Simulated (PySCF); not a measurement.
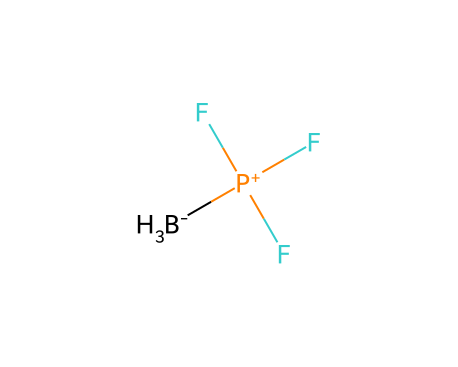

> Write the SMILES.

[BH3-][P+](F)(F)F

> Give the formula, hydrogens included.

BF3H3P.

> An optimisation with GFN2-xTB gave a structure of which point group?

C3v.

More results for the same structure follow; atom numbers are the same in all pictures, views and colours differ. Computed geometry: GFN2-xTB optimisation. No frequency run is at hand to confirm it as a minimum.

Shape

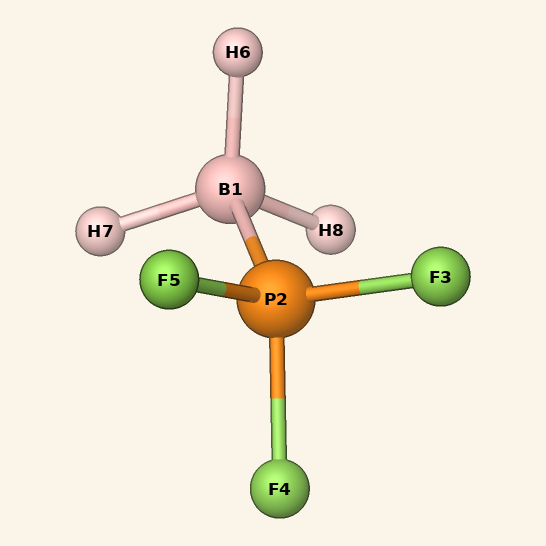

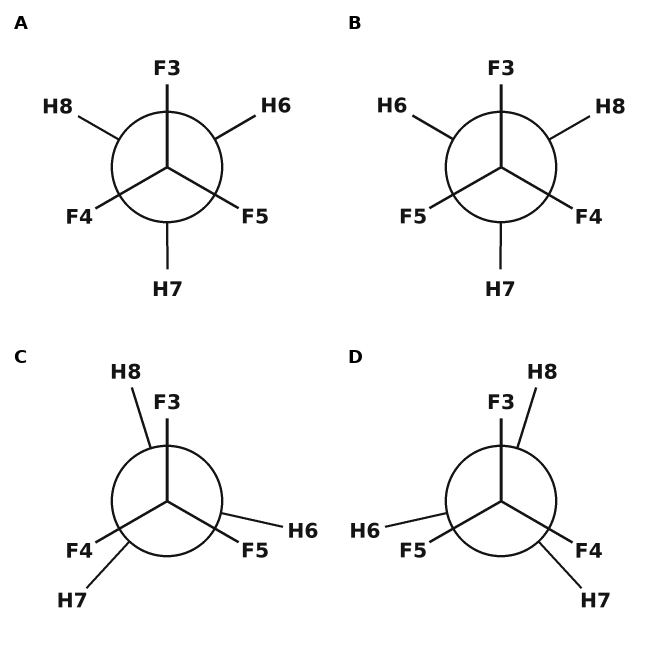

Depth is shown by fading: the farther an atom, the more it takes the colour of the background. Bonds that would overlap in a projection are set slightly apart. No frequency run is at hand to confirm it as a minimum.

> Which Newman projection shows the view along P2–B1, with P2 in front?

B. The torsion angle F3–P2–B1–H6 is −60°, synclinal (gauche).

Dipole moment

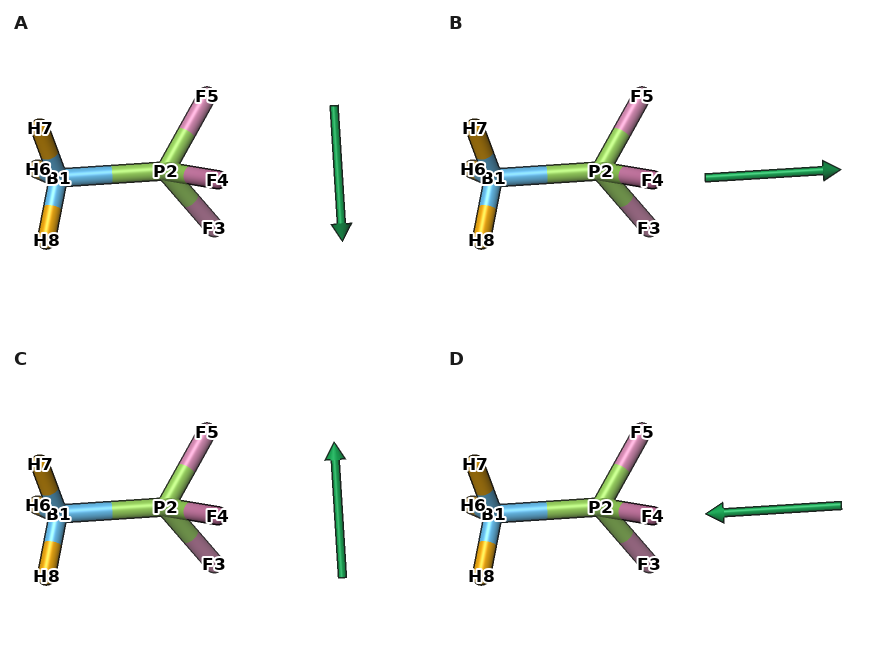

The same molecule four times, each with an arrow. No frequency run is at hand to confirm it as a minimum. Properties computed with PBE0/def2-SVPD, gas phase (PySCF 2.14.0).

> Which arrow points along the dipole moment, from the negative to the positive end?

B. The dipole moment is 0.38 D; it points from the side of H6, H7, H8 to the side of F3, F4, F5 (the outermost atoms at the two ends).

Excitation

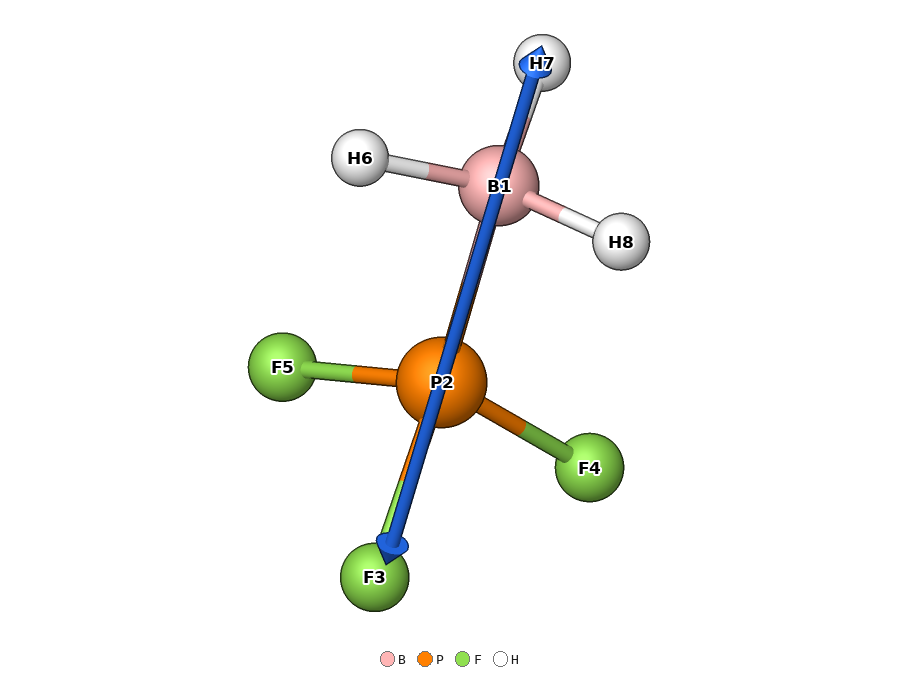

The double arrow shows the direction of the transition dipole to excited singlet state 4 (its length means nothing). No frequency run is at hand to confirm it as a minimum. Method: TDDFT PBE0/def2-SVPD, vertical, gas phase, core orbitals frozen in the response (PySCF 2.14.0).

> How is the transition polarised?

Nearly parallel to the B1–P2 bond.

> Where does the transition lie, and how strong is it?

8.62 eV (144 nm), oscillator strength 0.23, of mixed character, with the largest part HOMO → LUMO (weight 0.29); transition dipole 2.65 D.

Polarisability

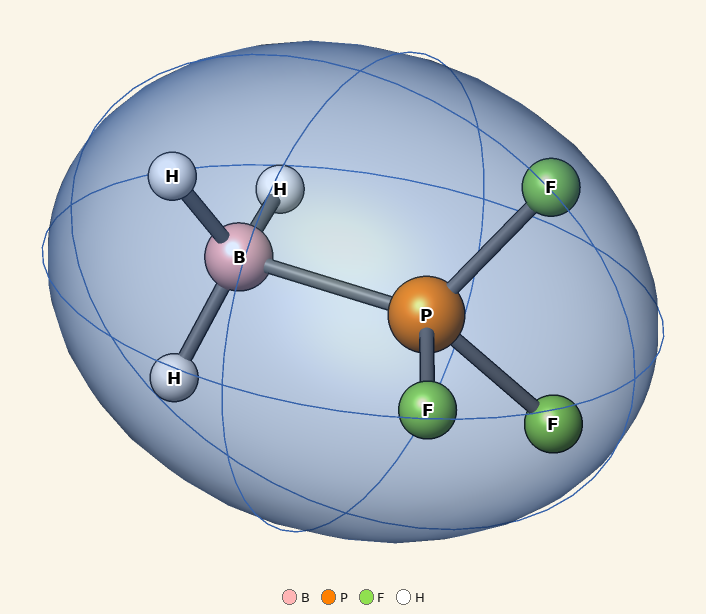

The ellipsoid shows the static dipole polarisability: its half-axes are proportional to the principal values. No frequency run is at hand to confirm it as a minimum. Level of theory: PBE0/def2-SVPD (PySCF 2.14.0).

> How large and how anisotropic is the polarisability?

Principal values 39.4, 39.4, 52.6 bohr³; mean 43.8 bohr³ (6.48 Å³); anisotropy 13.2 bohr³, so the longest axis is 1.34 times the shortest.

The geometry is semi-empirical. Around B, P such bond lengths and angles can be off by a tenth of an ångström or more and by several degrees, and values that hang on the shape move with them.

Cost: the TDDFT PBE0/def2-SVPD run behind this (8 atoms in its input) took 28 s on one thread (processor not recorded).
